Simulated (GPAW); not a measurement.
# Ti chain with one Na atom in line: one junction, four ways to compute it

The conductance of a Ti chain with one Na atom in line at zero bias, for electrons of each energy, on one geometry (GPAW), by PBE and DZP basis; PBE and SZP basis; PBE and SZ basis; RPBE and DZP basis. SZ, SZP and DZP are atomic-orbital bases of growing size. The atoms stand where they were built, without relaxation. Both spins are treated alike.

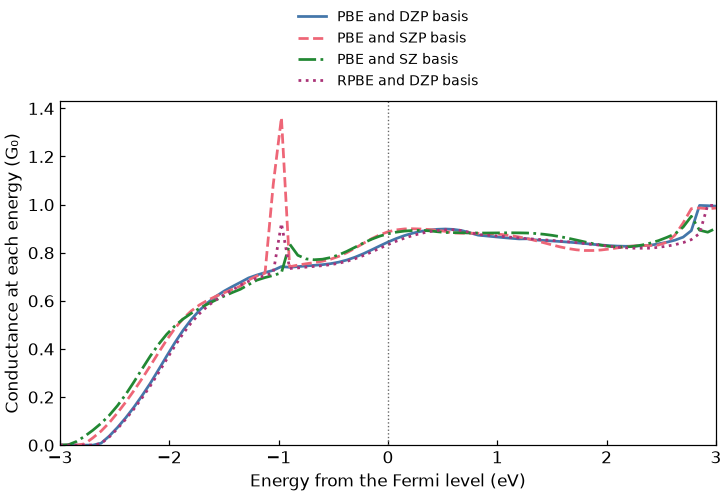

```
               run  conductance at the Fermi level (G₀ = 2e²/h)
 PBE and DZP basis                                        0.844
 PBE and SZP basis                                        0.887
  PBE and SZ basis                                        0.879
RPBE and DZP basis                                        0.834
```

At the Fermi level the conductances lie within 7 % of each other. The largest difference from the first one anywhere in the window is 0.62 G₀. Peaks and dips narrower than the step between energies can be missed or misdrawn.

Wall times in the study that this comes from, which may hold more runs than are used here (GPAW, transmission, NaTi14, 15 atoms, k-mesh 1×1×2, transverse mesh 1×1), all on 1 thread of Arm Neoverse V1, shared host:

| level | basis | wall time |
| --- | --- | --- |
| PBE, LCAO | dzp | 3.9 min |
| PBE, LCAO | szp(dzp) | 2.2 min |
| PBE, LCAO | sz(dzp) | 1.8 min |
| RPBE, LCAO | dzp | 4 min |
